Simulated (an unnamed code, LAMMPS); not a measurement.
# Molecular dynamics of a frame of liquid K2Si2O5 from 1350 K, run at 400 K (117 atoms), part 3 of 3

Wanted: a short trajectory of a frame of liquid K2Si2O5 from 1350 K, run at 400 K (117 atoms) with its pair distributions.

unnamed code; Kohn-Sham DFT, PBE, PAW (set soft_2), plane waves.

The cell: 26 K, 65 O and 26 Si. The starting topology of bonds comes from the classical model. The cell was made at 1350 K but the dynamics is set to 400 K: the trajectory isn't one at 1350 K. Only the Γ point is sampled, in a cell whose shortest periodic width is 13 Å.

So far, density (g/cm³): step 5 (local order late in the run) 2.22.

## 6. Single point at the last frame

The last frame is solved again with fuller output, to read the electronic structure of a thermally displaced geometry.

Contents of input.yaml:

```yaml
crystal:
  lattice:
    - [12.7679, 0.0, 0.0]
    - [0.0, 12.7679, 0.0]
    - [0.0, 0.0, 12.7679]
  atoms:
    - { symbol: K, position: [0.08789, 0.26521, 0.81867] }
    - { symbol: K, position: [0.44124, 0.34296, 0.02645] }
    - { symbol: K, position: [0.20674, 0.68806, 0.66569] }
    - { symbol: K, position: [0.86751, 0.80301, 0.4222] }
    - { symbol: K, position: [0.28647, 0.59294, 0.20778] }
    - { symbol: K, position: [0.10094, 0.37499, 0.24614] }
    - { symbol: K, position: [0.11932, 0.93336, 0.42769] }
    - { symbol: K, position: [0.40047, 0.63882, 0.94475] }
    - { symbol: K, position: [0.55959, 0.06414, 0.91903] }
    - { symbol: K, position: [0.97335, 0.41619, 0.70378] }
    - { symbol: K, position: [0.39438, 0.19203, 0.31458] }
    - { symbol: K, position: [0.04186, 0.72216, 0.08522] }
    - { symbol: K, position: [0.29477, 0.8236, 0.02359] }
    - { symbol: K, position: [0.74669, 0.51223, 0.63455] }
    - { symbol: K, position: [0.52207, 0.68854, 0.76605] }
    - { symbol: K, position: [0.14828, 0.94012, 0.82682] }
    - { symbol: K, position: [0.6336, 0.53696, 0.40843] }
    - { symbol: K, position: [0.28843, 0.40328, 0.77803] }
    - { symbol: K, position: [0.63792, 0.48977, 0.17224] }
    - { symbol: K, position: [0.65083, 0.86284, 0.57306] }
    - { symbol: K, position: [0.02912, 0.55286, 0.47093] }
    - { symbol: K, position: [0.46596, 0.77416, 0.32128] }
    - { symbol: K, position: [0.73187, 0.82626, 0.83005] }
    - { symbol: K, position: [0.49939, 0.96273, 0.18585] }
    - { symbol: K, position: [0.90713, 0.66881, 0.86462] }
    - { symbol: K, position: [0.15011, 0.19545, 0.05841] }
    - { symbol: O, position: [0.87292, 0.48144, 0.17328] }
    - { symbol: O, position: [0.59448, 0.19078, 0.6767] }
    - { symbol: O, position: [0.04284, 0.94627, 0.60485] }
    - { symbol: O, position: [0.86758, 0.39241, 0.53071] }
    - { symbol: O, position: [0.96978, 0.11613, 0.73818] }
    - { symbol: O, position: [0.68756, 0.27865, 0.23909] }
    - { symbol: O, position: [0.12053, 0.14706, 0.64505] }
    - { symbol: O, position: [0.07188, 0.17656, 0.32818] }
    - { symbol: O, position: [0.47368, 0.76037, 0.11598] }
    - { symbol: O, position: [0.23183, 0.30296, 0.56283] }
    - { symbol: O, position: [0.04453, 0.9007, 0.00028] }
    - { symbol: O, position: [0.98624, 0.50728, 0.99311] }
    - { symbol: O, position: [0.46256, 0.55031, 0.31101] }
    - { symbol: O, position: [0.62997, 0.95478, 0.37819] }
    - { symbol: O, position: [0.84136, 0.86497, 0.03474] }
    - { symbol: O, position: [0.59996, 0.89796, 0.00422] }
    - { symbol: O, position: [0.87549, 0.70416, 0.15896] }
    - { symbol: O, position: [0.73177, 0.07735, 0.19352] }
    - { symbol: O, position: [0.28592, 0.1916, 0.72411] }
    - { symbol: O, position: [0.80173, 0.57466, 0.99698] }
    - { symbol: O, position: [0.91932, 0.03965, 0.10284] }
    - { symbol: O, position: [0.17155, 0.61505, 0.99737] }
    - { symbol: O, position: [0.03399, 0.58729, 0.26031] }
    - { symbol: O, position: [0.2995, 0.11458, 0.51178] }
    - { symbol: O, position: [0.82947, 0.89314, 0.22732] }
    - { symbol: O, position: [0.73018, 0.59564, 0.82105] }
    - { symbol: O, position: [0.96721, 0.0965, 0.51052] }
    - { symbol: O, position: [0.31693, 0.42969, 0.40145] }
    - { symbol: O, position: [0.40102, 0.39324, 0.59088] }
    - { symbol: O, position: [0.87812, 0.19411, 0.90601] }
    - { symbol: O, position: [0.02012, 0.7773, 0.74716] }
    - { symbol: O, position: [0.62651, 0.68836, 0.96968] }
    - { symbol: O, position: [0.36694, 0.39589, 0.20647] }
    - { symbol: O, position: [0.78981, 0.20441, 0.58292] }
    - { symbol: O, position: [0.89306, 0.99245, 0.88845] }
    - { symbol: O, position: [0.71308, 0.2146, 0.04351] }
    - { symbol: O, position: [0.54654, 0.54057, 0.58664] }
    - { symbol: O, position: [0.66311, 0.04106, 0.57129] }
    - { symbol: O, position: [0.68565, 0.32735, 0.43997] }
    - { symbol: O, position: [0.46813, 0.03362, 0.49676] }
    - { symbol: O, position: [0.4656, 0.23121, 0.83838] }
    - { symbol: O, position: [0.54156, 0.16186, 0.14811] }
    - { symbol: O, position: [0.33212, 0.9321, 0.63518] }
    - { symbol: O, position: [0.03189, 0.74688, 0.52477] }
    - { symbol: O, position: [0.81847, 0.37459, 0.98035] }
    - { symbol: O, position: [0.51688, 0.35639, 0.34426] }
    - { symbol: O, position: [0.52939, 0.89884, 0.74805] }
    - { symbol: O, position: [0.22212, 0.51388, 0.54845] }
    - { symbol: O, position: [0.76109, 0.07954, 0.75687] }
    - { symbol: O, position: [0.57696, 0.16253, 0.38995] }
    - { symbol: O, position: [0.84727, 0.82646, 0.62941] }
    - { symbol: O, position: [0.30687, 0.93221, 0.41508] }
    [... 33 atom lines left out ...]
    - { symbol: Si, position: [0.5861, 0.27789, 0.76612] }
    - { symbol: Si, position: [0.29216, 0.42068, 0.52951] }
    - { symbol: Si, position: [0.58641, 0.04817, 0.45311] }
    - { symbol: Si, position: [0.48883, 0.4708, 0.67161] }
    - { symbol: Si, position: [0.11799, 0.49591, 0.96539] }
    - { symbol: Si, position: [0.58942, 0.79118, 0.06509] }
kpoints:
  mp_grid: { grid: [1, 1, 1] }
hamiltonian:
  xc: pbe
scf:
  occupations: { method: fermi_dirac, width: 0.116 }
output:
  forces: true
  stress: true
  populations: true
  dos:
    method: { smearing: { sigma: 0.15 } }
    de: 0.1
    projected: { site_lists: { K: [K], O: [O], Si: [Si] } }
  eigenvalues: true
  write_density: true
  write_potential: true
  volumetric_format: npy
  elf: true
```

Run with:

```
$ dft run input.yaml --threads 4 --pin off --max-ram 8192MiB --backend cpu --events-out ev --progress --plain --runs-dir out
```

Numbers of over 12 decimals in the logs are rounded to 6 here.

The program printed:

```text
[...]
Crystal: 117 atoms, lattice volume = 2081.414 Å³
Basis set: ecut = 420 eV, 40651 PW (Γ), exchange–correlation on 180×180×180 points (8 copies of the dense FFT grid, shifted against one another)
Bands: 485, of which v1, the nominal top of the filled ones, is band 364 counted from 1 (363 counted from 0)
Symmetry: 1 space group operations
[...]
k-points: 1
[...]
SCF iter   1: F=—  HF=-93504.060855 eV  |F-HF|=—  |Δ(HF+E_count)|=         —  Δρ=1.95e-3  dr2=1.35e-1  ethr=1.77e-3  ⟨swp⟩=7.0  Hψ=2224  notcnv=0  defer=78
[...]
SCF iter  11: F=-93504.069066 eV  HF=-93504.069066 eV  |F-HF|=1.57e-9  |Δ(HF+E_count)|=   1.80e-8  Δρ=5.94e-7  dr2=8.48e-9  ethr=1.37e-11  ⟨swp⟩=9.0  Hψ=3032  notcnv=0
SCF 1 converged in 11 iterations: F = -93504.069066 eV  dr2 = 8.48e-9
[...]
WARN: The input density's exchange-correlation potential varies sharply where the density is thin. Do not read a vacuum level from v_tot or v_xc, or from such a field of the output density. On a cell that repeats whose density bears no net charge and no dipole along the vacuum's axis use v_es (v_loc + v_h of the components); [...]
SCF converged after 11 iterations
Free energy (F): -93504.069066 eV
[...]
Internal energy: -93504.067851 eV  (E = F + TS)
E sigma→0 (E₀):  -93504.068458 eV
Entropy (-TS):   -0.001215 eV (-0.010 meV/atom)
Fermi energy:    4.842853 eV
[...]
--- Forces (eV/Å), atoms counted from 1 ---
  atom   1  K      0.51778034    -0.35057453     0.58653664
  atom   2  K     -0.00107497    -0.14282859    -0.01052289
  atom   3  K     -0.13060517    -0.09175948     0.17049946
  atom   4  K     -0.34534571     0.07329234    -0.37458022
  atom   5  K     -0.53379856    -0.39224877    -0.37479404
  atom   6  K      0.15234259     0.34851929    -0.03541818
  atom   7  K     -0.65142174    -0.26389158    -0.51763872
  atom   8  K     -0.08574322    -0.95500503     0.10319289
  atom   9  K      0.47375547    -0.16631695    -0.01271430
  atom  10  K     -0.28467664     0.35843835    -0.47132878
  atom  11  K     -1.07294750    -0.09201270    -0.14060288
  atom  12  K      0.93622123    -0.08904693    -0.22454515
  atom  13  K     -0.43389547     0.38182946    -0.37490510
  atom  14  K     -0.46151344     0.34887629     0.31471093
[...]
atom 116  Si    -0.33418993     2.23061417    -2.31414667
  atom 117  Si    -0.85109705    -2.98282392    -2.12197557
  max |Σ_I F_I| component: 1.95e-5 eV/Å
--- Stress (GPa, compression-positive) ---
       -0.599878      -1.156825       0.492970
       -1.156825       1.745116       0.139968
        0.492969       0.139967      -1.930524
  P = ⅓ Tr σ = -0.2618 GPa (-2.618 kbar)
--- Band table (eV) ---
[...]
--- Löwdin populations: 117 sites ---
  site symbol       q [e]
     0      K      8.1231
     1      K      8.1554
     2      K      8.1463
[...]
116     Si      2.4711
  spilling = 0.010852 (of n_electrons = 728.000000)
```

The job ended after 53 s (4 threads of Arm Neoverse V2, shared host; peak memory 2.9 GiB; 3.4 min of CPU time).

The program notes that the exchange-correlation potential is rough where the density is thin.

Numbers from this run:

```
free energy                                      : -93504.0691 eV
free energy per atom                             : -799.1801 eV/atom
SCF cycles                                       : 11
pressure                                         : -0.2618 GPa
r.m.s. force component                           : 1.219 eV/Å
longest force                                    : 4.882 eV/Å
Fermi energy                                     : 4.843 eV
gap (highest filled to lowest empty level) : 1.958 eV
spilling of the projection                       : 0.01085
```

Neighbours are counted within 3.48 Å (O-K), 2.16 Å (O-Si), the cutoffs taken from the dynamics.

Length of the force by element and coordination:

| element | coordination | atoms | mean length of the force (eV/Å) | spread | least | most |
| --- | --- | --- | --- | --- | --- | --- |
| K | all | 26 | 0.698 | 0.336 | 0.143 | 1.62 |
| K | 2 | 2 | 0.520 | 0.137 | 0.383 | 0.657 |
| K | 4 | 3 | 0.527 | 0.208 | 0.234 | 0.689 |
| K | 5 | 7 | 0.704 | 0.470 | 0.143 | 1.62 |
| K | 6 | 8 | 0.783 | 0.311 | 0.175 | 1.10 |
| K | 7 | 3 | 0.879 | 0.161 | 0.692 | 1.09 |
| K | 8 | 3 | 0.567 | 0.0599 | 0.502 | 0.646 |
| O | all | 65 | 1.76 | 0.999 | 0.101 | 4.88 |
| O | 2 | 5 | 1.97 | 0.959 | 0.995 | 3.54 |
| O | 3 | 19 | 1.77 | 0.952 | 0.523 | 3.50 |
| O | 4 | 26 | 1.71 | 1.02 | 0.101 | 4.88 |
| O | 5 | 13 | 1.81 | 1.07 | 0.441 | 4.15 |
| O | 6 | 2 | 1.28 | 0.492 | 0.784 | 1.77 |
| Si | all | 26 | 2.92 | 0.873 | 1.28 | 4.31 |

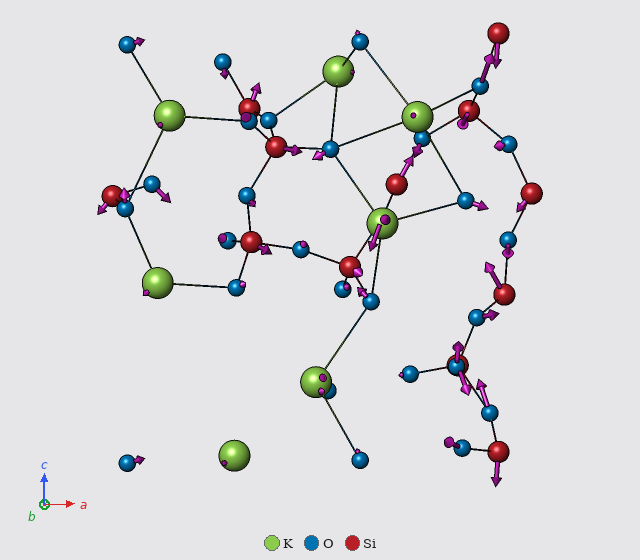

Forces as arrows; the longest in the cell is 4.88 eV/Å. Drawn is a slice 4 Å thick, seen along the normal of the ac plane. Bonds to atoms that aren't drawn are left out.

Löwdin charges by element and coordination (they lack the spilled electrons, 0.068 e an atom on average):

```csv
element,coordination,atoms,mean charge (e),spread,least,most
K,all,26,0.867,0.0103,0.845,0.886
K,2,2,0.880,0.0059,0.874,0.886
K,4,3,0.862,0.0082,0.854,0.873
K,5,7,0.861,0.009,0.845,0.870
K,6,8,0.868,0.0078,0.852,0.879
K,7,3,0.878,0.007,0.870,0.886
K,8,3,0.863,0.0087,0.856,0.875
O,all,65,-0.878,0.0907,-1.05,-0.761
O,2,5,-0.779,0.0134,-0.802,-0.761
O,3,19,-0.816,0.044,-0.966,-0.766
O,4,26,-0.903,0.0875,-1.05,-0.775
O,5,13,-0.933,0.0791,-1.02,-0.816
O,6,2,-1.02,0.0139,-1.03,-1.00
Si,all,26,1.63,0.0839,1.43,1.75
```

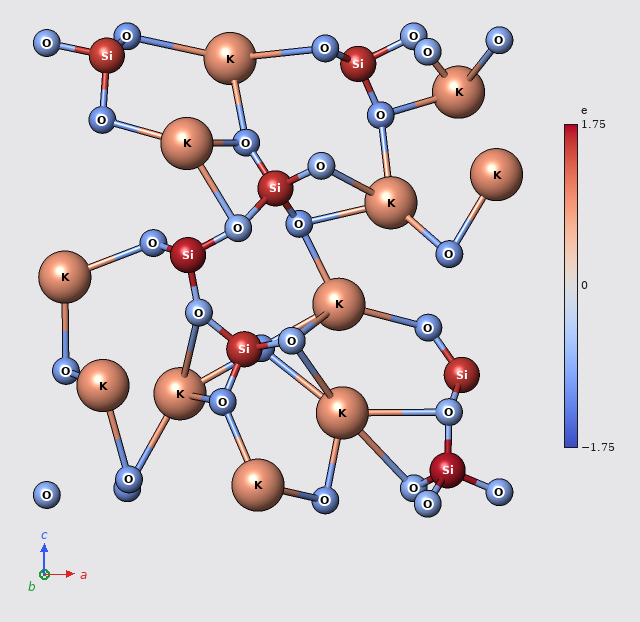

Atoms coloured by Löwdin charge. Drawn is a slice 4 Å thick, seen along the normal of the ac plane. Bonds to atoms that aren't drawn are left out.

Density of states as counts of states in windows of 1 eV (from the Fermi level), total and the larger projections:

```
from (eV)  to (eV)  total   O p  Si p  K s   O s   K p
      -18      -17   20.8   0.4   2.5  0.3  16.3   0.4
      -17      -16    5.7   0.0   0.7  0.1   4.5   0.3
      -16      -15   12.9   0.1   0.0  0.0   0.1  12.7
      -15      -14   50.3   0.4   0.1  0.1   0.4  49.3
      -14      -13   83.2   0.9   0.2  0.1   0.5  81.4
      -13      -12   10.5   0.8   0.1  0.0   0.2   9.2
      -12      -11    8.4   5.5   0.5  0.0   0.4   0.1
      -11      -10   10.7   7.1   0.9  0.0   0.6   0.1
      -10       -9   13.6   9.5   1.7  0.0   0.6   0.0
       -9       -8   25.4  18.7   4.4  0.0   0.7   0.1
       -8       -7   22.3  16.8   3.9  0.0   0.7   0.1
       -7       -6   26.5  21.7   2.5  0.1   1.3   0.1
       -6       -5   59.1  50.1   3.9  0.4   2.4   0.3
       -5       -4   71.3  63.6   3.2  0.6   1.8   0.3
       -4       -3   56.2  51.0   2.0  0.7   0.9   0.3
       -3       -2   61.2  56.6   1.9  0.6   0.4   0.3
       -2       -1   32.9  31.2   0.4  0.2   0.1   0.1
       -1        0    1.5   1.5   0.0  0.0   0.0   0.0
        0        1    1.1   0.0   0.0  0.9   0.1   0.0
        1        2    3.1   0.2   0.1  2.0   0.3   0.0
        2        3   12.1   1.0   0.7  6.6   1.0   0.1
        3        4   24.2   2.2   3.1  7.9   1.8   0.1
        4        5   47.7   3.4   8.2  7.6   2.6   0.1
```

Between -26 and -18 eV lie 103 more states.

The stored curve holds about 676 of the 728 electrons; the rest, give or take the few that broadening carries across the Fermi level, lie in deeper levels below its range.

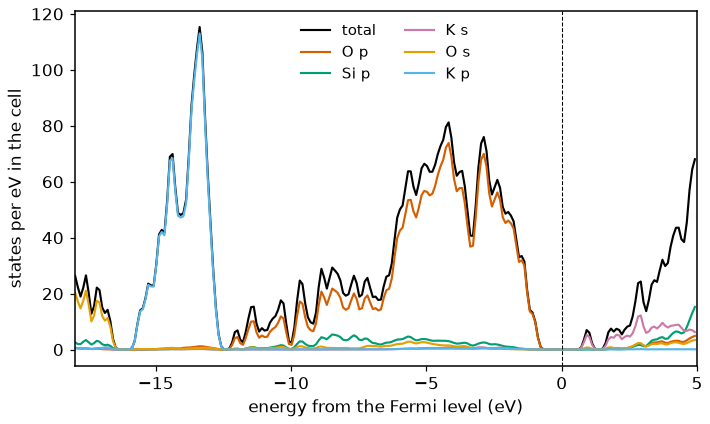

Total and projected density of states, with the broadening of the input.

The levels nearest the highest filled one (over half full), pooled over k-points and spins:

```csv
level less the highest filled one (eV),occupation
-0.470,2
-0.388,2
-0.363,2
-0.333,2
-0.122,2
0,2
1.96,0.001
2.79,0
3.07,0
3.38,0
3.63,0
3.77,0
```

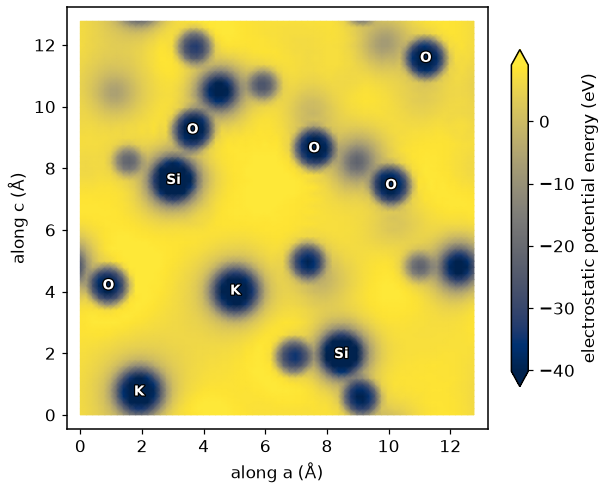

Electrostatic potential energy in the ac plane at fractional y = 0.191, with atoms of K and O and Si within 0.2 Å of it. With pseudopotentials it is smooth inside the atoms' cores, unlike the true potential.

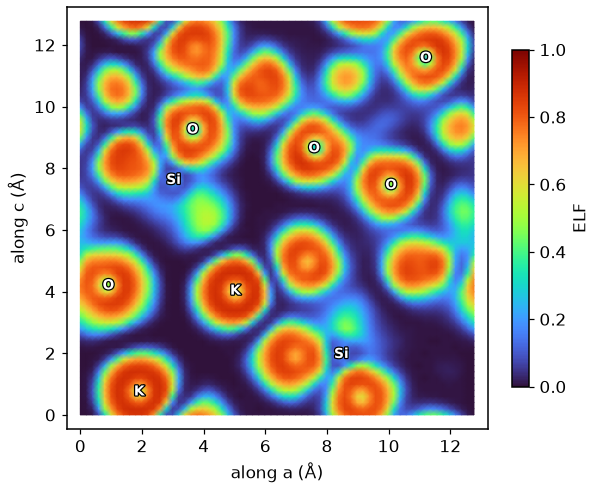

ELF in the ac plane at fractional y = 0.191, with atoms of K and O and Si within 0.2 Å of it. It is the smooth field of the valence electrons, not physical close to the nuclei.

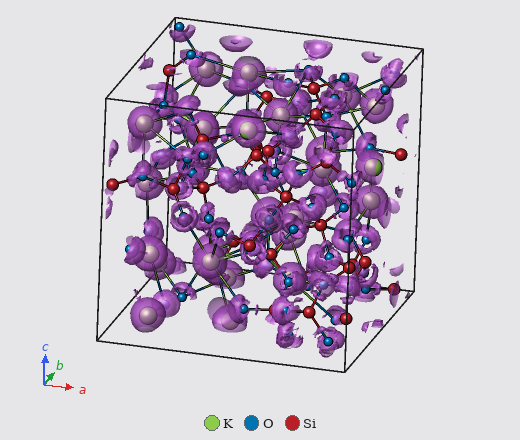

Surface of ELF = 0.82.

Mean Löwdin charges: K +0.87, O -0.88, Si +1.63 e (they miss 1.1 % of the electrons, so they add up to more than the cell's charge). The largest share in the top eV of filled states is O p (97 % of the projected weight), and in the lowest eV of empty states K s (74 % of the projected weight).

A closer look about O71, which has 2 bonded neighbours where the commonest count for O is 4: 9 atoms, nearest first, numbered in the order of the input, with positions taken from that point.

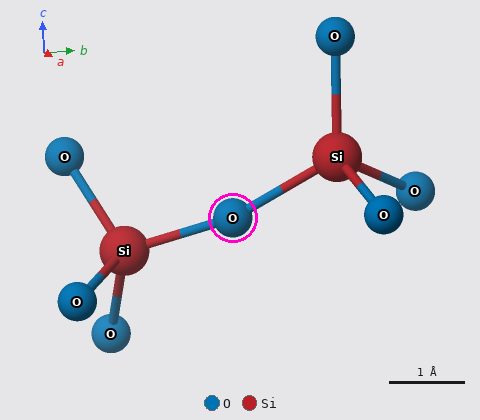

The atoms of the table, within 2.9 Å (arrows a, b, c point along x, y, z); some may hide others; the central atom is ringed.

| atom | x | y | z | distance (Å) | bonds | Löwdin charge (e) | Fx | Fy | Fz (eV/Å) |
| --- | --- | --- | --- | --- | --- | --- | --- | --- | --- |
| O71 | 0.00 | 0.00 | 0.00 | 0.00 | 2 | -0.78 | 1.34 | 1.72 | 1.24 |
| Si95 | -0.55 | -1.40 | -0.43 | 1.57 | 4 | 1.75 | -1.56 | -0.98 | -1.54 |
| Si92 | 0.66 | 1.34 | 0.82 | 1.71 | 4 | 1.68 | 1.43 | 0.44 | -2.19 |
| O46 | -0.21 | 2.55 | 0.21 | 2.57 | 4 | -0.83 | -1.64 | -0.19 | 1.38 |
| O62 | -1.35 | -2.04 | 0.81 | 2.58 | 3 | -0.81 | 0.28 | -0.42 | -0.35 |
| O56 | 0.76 | -2.30 | -0.95 | 2.61 | 3 | -0.80 | -1.06 | -0.25 | -1.16 |
| O38 | 2.14 | 1.69 | 0.16 | 2.74 | 4 | -0.83 | -0.99 | -0.34 | 0.79 |
| O79 | -1.77 | -1.41 | -1.67 | 2.81 | 3 | -0.80 | 1.92 | 0.12 | 1.47 |
| O27 | 0.70 | 1.36 | 2.46 | 2.90 | 4 | -0.79 | -0.41 | 0.06 | -0.19 |

The column of bonds counts only the pairs O-K within 3.48 Å, O-Si within 2.16 Å; other neighbours, such as metal atoms beside each other in a compound, aren't counted, and periodic images can show an atom twice.

## 7. Summary of results

| Property | Result |
| --- | --- |
| mean temperature, second half | 1197 K |
| temperature swing, second half | 92.92 K |
| slope of the conserved energy against time, by least squares | -1.65 meV/atom/ps |
| free energy per atom | -799.1801 eV/atom |
| pressure | -0.2618 GPa |
| r.m.s. force component | 1.219 eV/Å |
| gap (highest filled to lowest empty level) | 1.958 eV |
| wall time of the 3 DFT runs | 33 min |

Over the second half of 110 fs the temperature averages 1197 K, falling from about 1271 to 1094 K (means over the first and last quarter of that half). The conserved energy stays within 0.70 meV/atom, peak to peak. The mean temperature of 1197 K lies well off the 400 K of the input, so the thermostat hasn't yet brought the run to equilibrium. The count of bonds goes from 231 in the first frame to 248 in the last, by one set of cutoffs: 22 pairs passed out of them and 39 came within. The run spans 0.11 ps, too short for its means to be equilibrium values. By these cutoffs 31 % of K atoms have 6, 40 % of O atoms have 4 and all Si atoms have 4 bonded neighbours. 60 % of the oxygens bridge two formers (Si) and 40 % are non-bridging.

Between filled and empty levels lie 1.96 eV (at Γ alone); a semilocal functional tends to put such gaps too low. In a disordered cell it changes from sample to sample and from frame to frame.

**Limits.** The starting topology of bonds comes from the classical model; in DFT 22 of its 231 bonded pairs passed out of the cutoffs and 39 came within them. The stress is far from hydrostatic: its diagonal is -0.6, 1.7, -1.9 GPa, compression counted positive. The pressure of a single frame lacks the kinetic term, about 0.93 GPa here.

[Logs are printed without paths, hosts, clocks, repeated set-up lines and the standing remarks that a program may print on its own settings, such as how far it seeks lower states.]

[Hosts, paths, dates, database ids (printed as entryN), source tags and the programs' standing remarks are cut or masked in the printed files.]
